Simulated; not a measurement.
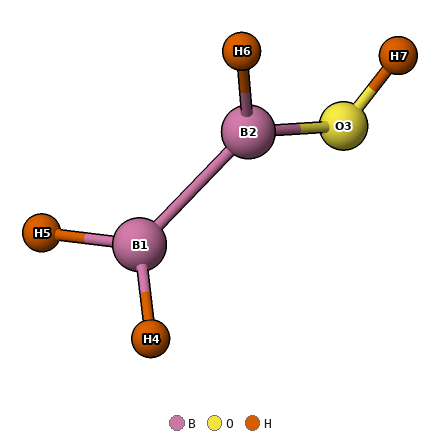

The system is B₂H₄O (SMILES BBO) with the probe K+; the picture shows it without the atoms that are moved over the map. 
- The probe is moved over a plane parallel to the molecule's main plane, 3.72 Å above it.
- The first coordinate is: x of the probe's K atom; the second: y of the probe's K atom.
- Nothing is relaxed (molecule and probe rigid).
- Grid: 11 × 11 points.
- All energies are given in kJ/mol relative to the lowest grid point.
- The calculation used RKS PBE0-D4/def2-TZVP.

Range: x of the probe's K atom from −3.20 to 3.20 Å; y of the probe's K atom from −3.20 to 3.20 Å.

What landscape does the calculation give?

The lowest grid point is at x of the probe's K atom = 0.64 Å, y of the probe's K atom = −0.64 Å [nearest 1 H at 3.04 Å]. It is the only kind of minimum in the scanned range. The highest grid point, x of the probe's K atom = −3.20 Å, y of the probe's K atom = 3.20 Å, lies 37.4 kJ/mol above the lowest. Fitted over the points near the minimum, the curvatures are about 0.062 and 0.16 eV/Å² along the soft and the stiff direction.

```
y of the probe's K atom ↓, x of the probe's K atom →  −3.20  −2.56  −1.92  −1.28  −0.64  0.00  0.64  1.28  1.92  2.56  3.20
                                                3.20   37.4   34.9   31.8   28.6   25.8  23.7  22.6  22.4  22.9  23.8  24.9
                                                2.56   37.0   33.9   30.1   26.1   22.5  19.9  18.5  18.1  18.6  19.8  21.5
                                                1.92   36.0   32.3   27.8   23.2   19.1  15.9  13.8  13.0  13.4  14.9  17.1
                                                1.28   34.3   30.0   24.9   19.8   15.4  11.8   9.0   7.6   7.8   9.5  12.3
                                                0.64   31.8   26.8   21.2   15.9   11.4   7.6   4.7   3.7   4.4   5.2   7.9
                                                0.00   28.7   23.1   17.2   11.8    7.4   3.8   1.8   4.3   5.6   4.7   5.2
                                               −0.64   25.8   20.0   13.9    8.7    4.7   1.7   0.0   3.1   4.7   4.1   4.4
                                               −1.28   23.9   18.3   12.6    8.0    4.6   2.2   0.6   0.8   2.4   3.0   5.4
                                               −1.92   23.2   18.3   13.5    9.7    7.0   5.3   4.2   3.7   4.2   5.8   8.6
                                               −2.56   23.5   19.6   15.9   13.0   11.0   9.9   9.1   8.9   9.3  10.6  12.8
                                               −3.20   24.5   21.5   18.8   16.7   15.3  14.6  14.2  14.1  14.5  15.5  17.0
```

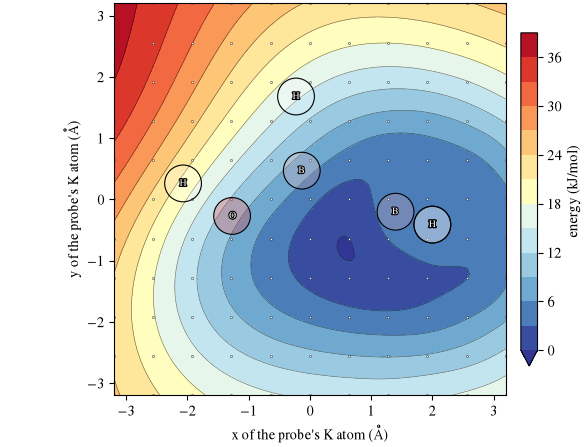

The picture shows filled contours, dots at the grid points, labelled circles for the molecule's atoms, projected on the plane. Between grid points the surface is interpolated.

Each point was launched as `dft run input.yaml --threads 1 --pin off --max-ram 2560MiB --backend cpu --events-out ev --progress --plain --runs-dir out`. The whole map (121 points run) took 12 min on 1 thread of Intel(R) Xeon(R) Platinum 8375C CPU @ 2.90GHz (Ice Lake), on a shared host.
